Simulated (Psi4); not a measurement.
**SrO (SMILES [O][Sr]): HF-D3(BJ)/def2-TZVP (core potential)**

What is the electrostatic solvation energy at fixed shape (ddCOSMO, chlorobenzene) of SrO at HF-D3(BJ)/def2-TZVP (core potential)? 

The results are computed with Psi4 1.11.

3 further runs of the same task are left out: 2 that didn't finish, 1 set aside as unsound or not needed.

### 1 Starting point

SrO has 2 atoms, charge 0, and is taken as a singlet. As SMILES, `[O][Sr]`. Geometry: a GFN2-xTB relaxation, a rough one for these elements and not checked as a minimum.

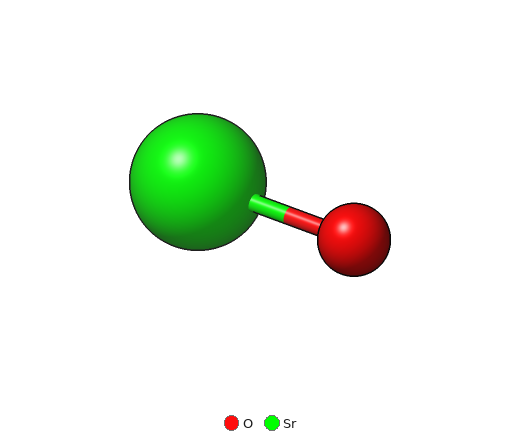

The structure, seen from a chosen angle (oxygen red, strontium green).

### 2 The energy at HF-D3(BJ)/def2-TZVP (core potential)

File input.inp:

```
memory 1600 MB

molecule system {
  0 1
  O
  Sr 1 r2

  r2 = 2.00317
  symmetry c1
}

set scf_type pk

energy("hf-d3bj2b/def2-TZVP")
```

Run with:

```bash
$ psi4 -i input.inp -o input.out -n 1
```

input.out:

```text
[...]
    !!!  WARNING: ECP capability is in beta. Please check occupations closely.  !!!
[...]
  Running in c1 symmetry.
[...]
  Nuclear repulsion =   21.133591683980892
[...]
  Multiplicity = 1
[...]
  Nalpha       = 9
  Nbeta        = 9
[...]
    Number of basis functions: 64
[...]
   @RHF iter   1:  -104.77185542470126   -2.27314e-01   1.43346e-02 DIIS/ADIIS
[...]
   @RHF iter  11:  -105.18294082681631   -2.44908e-08   4.51022e-07 DIIS
[...]
    Orbital Energies [Eh]
    ---------------------
    Doubly Occupied:
       1A    -20.348748     2A     -1.876699     3A     -1.107676
       4A     -1.033989     5A     -1.033989     6A     -0.909146
       7A     -0.271840     8A     -0.264971     9A     -0.264971
[...]
  @RHF Final Energy:  -105.18294082681631
   => Energetics <=
    Nuclear Repulsion Energy =             21.1335916839808924
    One-Electron Energy =                -198.3893932401435336
    Two-Electron Energy =                  72.0826009377585990
    Total Energy =                       -105.1829408268163064
[...]
 Multipole Moments:
 ------------------------------------------------------------------------------------
     Multipole            Electronic (a.u.)      Nuclear  (a.u.)        Total (a.u.)
 ------------------------------------------------------------------------------------
 L = 1.  Multiply by 2.5417464519 to convert [e a0] to [Debye]
 Dipole X            :          0.0000000            0.0000000            0.0000000
 Dipole Y            :         -0.0000000            0.0000000           -0.0000000
 Dipole Z            :         24.4722203          -19.7940761            4.6781442
 Magnitude           :                                                    4.6781442
[...]
```

It took 5.4 s on 1 thread of Intel Xeon Platinum 8259CL at 2.50GHz (Skylake/Cascade Lake), shared host; peak memory 0.23 GiB.

### 3 The energy at HF-D3(BJ)/def2-TZVP (core potential, ddCOSMO chlorobenzene)

File osr.json:

```json
{
  "schema_name": "qcschema_input",
  "schema_version": 1,
  "molecule": {
    "schema_name": "qcschema_molecule",
    "schema_version": 2,
    "symbols": ["O", "Sr"],
    "geometry": [0.0, 0.0, 0.0, 0.0, 0.0, 3.78544268],
    "molecular_charge": 0,
    "molecular_multiplicity": 1,
    "fix_symmetry": "c1"
  },
  "driver": "energy",
  "model": {
    "method": "hf-d3bj2b",
    "basis": "def2-TZVP"
  },
  "keywords": {
    "scf_type": "pk",
    "ddx": true,
    "ddx_model": "cosmo",
    "ddx_solvent": "chlorobenzene",
    "ddx_radii_set": "uff"
  }
}
```

Run with:

```bash
$ psi4 --qcschema osr.json -n 1 --memory 1600MB
```

stdout:

```text
[...]
    !!!  WARNING: ECP capability is in beta. Please check occupations closely.  !!!
[...]
  Running in c1 symmetry.
[...]
  Nuclear repulsion =   21.133591699240839
[...]
  Multiplicity = 1
[...]
  Nalpha       = 9
  Nbeta        = 9
[...]
    Number of basis functions: 64
[...]
   @RHF iter   1:  -104.93692437322602   -3.99160e-01   1.38965e-02 DIIS/ADIIS
[...]
   @RHF iter   9:  -105.29019743189758   -1.36570e-08   3.58904e-07 DIIS
[...]
    Orbital Energies [Eh]
    ---------------------
    Doubly Occupied:
       1A    -20.360804     2A     -1.835375     3A     -1.102975
       4A     -0.987820     5A     -0.987820     6A     -0.903718
       7A     -0.302899     8A     -0.299586     9A     -0.299586
[...]
  @RHF Final Energy:  -105.29019743189758
   => Energetics <=
    Nuclear Repulsion Energy =             21.1335916992408386
    One-Electron Energy =                -198.5853824373945145
    Two-Electron Energy =                  72.3039462488165299
    DD Solvation Energy =                 -0.1326127341455906
    Total Energy =                       -105.2901974318975817
[...]
 Multipole Moments:
 ------------------------------------------------------------------------------------
     Multipole            Electronic (a.u.)      Nuclear  (a.u.)        Total (a.u.)
 ------------------------------------------------------------------------------------
 L = 1.  Multiply by 2.5417464519 to convert [e a0] to [Debye]
 Dipole X            :          0.0000000            0.0000000            0.0000000
 Dipole Y            :          0.0000000            0.0000000            0.0000000
 Dipole Z            :         25.9037545          -19.7940760            6.1096785
 Magnitude           :                                                    6.1096785
[...]
```

The result, in JSON:

```text
{
 "driver": "energy",
 "model": {
  "method": "hf-d3bj2b",
  "basis": "def2-TZVP"
 },
 "success": true,
 "return_result": -105.29019743189758,
 "properties": {
  "calcinfo_nbasis": 64,
  "calcinfo_nmo": 64,
  "calcinfo_nalpha": 9,
  "calcinfo_nbeta": 9,
  "calcinfo_natom": 2,
  "nuclear_repulsion_energy": 80.30764845711519,
  "return_energy": -105.29019743189758,
  "scf_one_electron_energy": -198.58538243739451,
  "scf_two_electron_energy": 72.30394624881653,
  "scf_dispersion_correction_energy": -0.009740208414838058,
  "scf_dipole_moment": [3.5701964614176166e-09, 3.343709745943377e-08, 6.109678477869078],
  "scf_total_energy": -105.29019743189758,
  "scf_iterations": 9
 }
}
```

Run time: 6 s. Hardware: 1 thread of Intel Xeon Platinum 8259CL at 2.50GHz (Skylake/Cascade Lake), shared host; peak memory 0.24 GiB.

### 4 Outcome

At HF-D3(BJ)/def2-TZVP (core potential):

| quantity | value |
| --- | --- |
| gas phase: total energy | -105.18294 Eh |
| gas phase: dipole moment | 11.89 D |
| gas phase: HOMO energy | -7.21 eV |
| gas phase: LUMO energy | -0.51 eV |
| gas phase: HOMO–LUMO gap | 6.70 eV |
| gas phase: dispersion energy | -25.57 kJ/mol |
| ddCOSMO, chlorobenzene: total energy | -105.29020 Eh |
| ddCOSMO, chlorobenzene: dipole moment | 15.53 D |
| ddCOSMO, chlorobenzene: HOMO energy | -8.15 eV |
| ddCOSMO, chlorobenzene: LUMO energy | 2.06 eV |
| ddCOSMO, chlorobenzene: HOMO–LUMO gap | 10.21 eV |
| ddCOSMO, chlorobenzene: dispersion energy | -25.57 kJ/mol |
| ddCOSMO, chlorobenzene: solvent term in the energy | -348.2 kJ/mol |
| energy change from gas to solvent at fixed shape | -2.919 eV |

In words: The solvent model (ddCOSMO, chlorobenzene) lowers the energy by 2.92 eV (−67 kcal/mol) at the same shape. It holds the electrostatic part alone, without cavity or dispersion terms.
